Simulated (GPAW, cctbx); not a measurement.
# GaFe₃: does the functional change the density? PBE, LDA and r²SCAN

GaFe₃ in the cubic space group Pm3̄m, a = 3.668 Å. The same cell was run with PBE, LDA and r²SCAN in GPAW, and the bars show how far three structure factors of the conventional cell lie from those by PBE. The cell and the atoms were relaxed with PBE first. The run is spin-polarised and started ferromagnetic. Core electrons are frozen as in free atoms, for r²SCAN as in those by PBE.

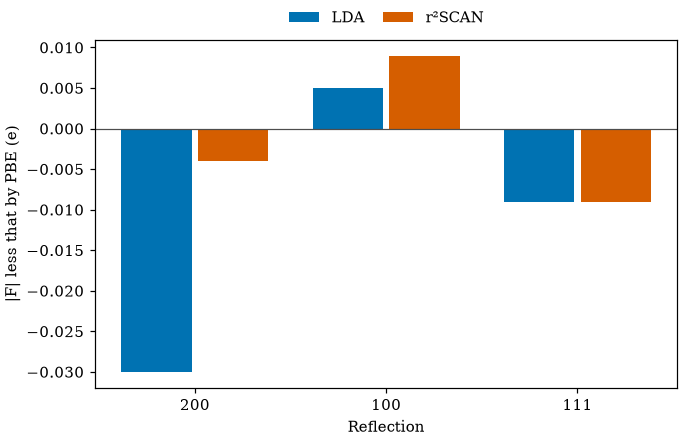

| functional | F(200) (e) | F(100) (e) | F(111) (e) |
| --- | --- | --- | --- |
| PBE | 74.668 | 4.784 | 79.658 |
| LDA | 74.638 | 4.789 | 79.649 |
| r²SCAN | 74.664 | 4.793 | 79.649 |

The largest difference is −0.030 e, by LDA on 200. For comparison, bonding itself changes |F| of 200 by −0.204 e with PBE, so the choice of functional is a small correction to it. The run says nothing on whether this crystal structure is the stable one.

Values given without a source come from calculations.

Wall times of the underlying runs (GaFe3), on shared hosts:

| program | run | level | atoms | k-mesh | cutoff | hardware | runs | wall time |
| --- | --- | --- | --- | --- | --- | --- | --- | --- |
| GPAW | SCF and density | PBE, spin-polarised | 4 | 6×6×6 | 450 eV | 4 MPI ranks of Arm Neoverse N1 | 1 | 17 s |
| cctbx | structure factors | – | – | – | – | 1 thread of Arm Neoverse N1 | 3 | 0.4 to 0.44 s each |
| GPAW | SCF and density | LDA, spin-polarised | 4 | 6×6×6 | 450 eV | 4 MPI ranks of Arm Neoverse N1 | 1 | 22 s |
| GPAW | SCF and density | r2SCAN, spin-polarised | 4 | 6×6×6 | 450 eV | 4 MPI ranks of Arm Neoverse N1 | 1 | 44 s |

Each time is that of one step. Some steps read the files of earlier runs, which need not all be listed here.
